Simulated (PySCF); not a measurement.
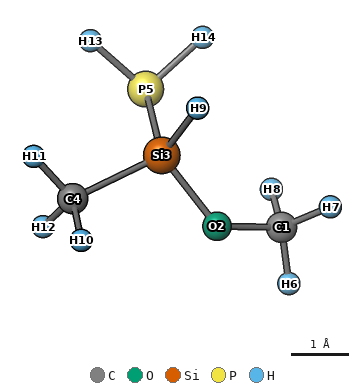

Starting structure of C$_{2}$H$_{9}$OPSi. The picture is a ball-and-stick view, seen at a tilt.

The start comes from GFN2-xTB. Its atoms were then displaced at random by about 0.01 Å.

The calculation used PBE0-D3(BJ)/def2-SVP geometry optimisation, gas phase in PySCF.

```xyz
14

C     1.7944   -1.4163    0.0637
O     0.3948   -1.1968    0.2019
Si   -0.3933    0.2202    0.3981
C    -2.1112   -0.1110   -0.1707
P     0.6169    1.7441   -0.9349
H     1.9251   -2.3323   -0.4619
H     2.2675   -1.4345    1.0385
H     2.2405   -0.5752   -0.5281
H    -0.3245    0.6239    1.8450
H    -2.5537   -0.9929    0.3330
H    -2.7934    0.7269    0.0776
H    -2.1844   -0.2761   -1.2330
H    -0.3397    2.7546   -0.7070
H     1.4539    2.2504    0.0551
```

**What does the optimiser find from here?**

The energy falls by 0.158 eV in 10 geometry steps. The atom that moves furthest after the best rigid fit is H6 (0.38 Å). By element the largest moves are H 0.38 Å, O 0.27 Å, P 0.18 Å, Si 0.12 Å, C 0.07 Å. Among the contacts that change: P5–H14 1.392 → 1.430 Å, C1–H6 1.064 → 1.101 Å, O2–Si3 1.633 → 1.667 Å, C1–O2 1.423 → 1.398 Å. Bond angles that change, for instance: H6–C1–H7 112.1° → 107.8°, C1–O2–Si3 128.3° → 124.0°, H10–C4–H11 104.7° → 108.3°. Among other motions, groups turn about C1–O2 by about 30°.

The structure at the end:

```xyz
14

C     1.8051   -1.3991    0.0761
O     0.4238   -1.2354   -0.0625
Si   -0.3880    0.1790    0.2853
C    -2.1732   -0.0827   -0.1754
P     0.4853    1.8596   -0.9734
H     2.0623   -2.4505   -0.1240
H     2.1570   -1.1528    1.0960
H     2.3693   -0.7721   -0.6402
H    -0.2462    0.4807    1.7478
H    -2.5720   -0.9667    0.3460
H    -2.7824    0.7898    0.1070
H    -2.2765   -0.2454   -1.2588
H    -0.4037    2.8224   -0.3998
H     1.5321    2.1582   -0.0467
```

After the run, drawn alike:

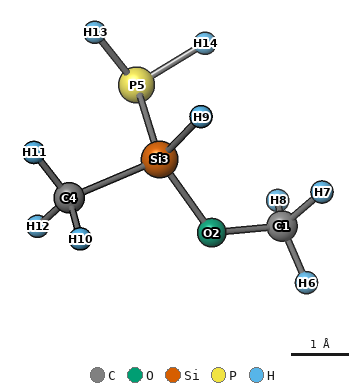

Cost: the PBE0-D3(BJ)/def2-SVP geometry optimisation behind this (14 atoms in its input) took 62 s on one thread of Arm Neoverse V1, with a peak memory of 0.51 GiB. The host was shared with other jobs, which can slow a run.
